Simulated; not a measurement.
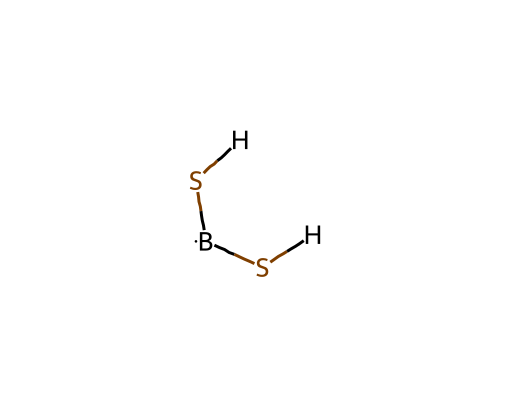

Figure made from data computed with an electronic-structure code.

A structural formula. The species is neutral and a spin doublet.

**Give its SMILES.**

S[B]S

**What is the molecular formula?**

BH2S2.

**An optimisation with PBE-D4/def2-SVP gave a structure of which point group?**

C2v.

Run time: the run behind this (5 atoms in its input) took 8 s (wall time) on 2 threads of AMD EPYC 7R13. The host was shared with other jobs. The program was a development build.
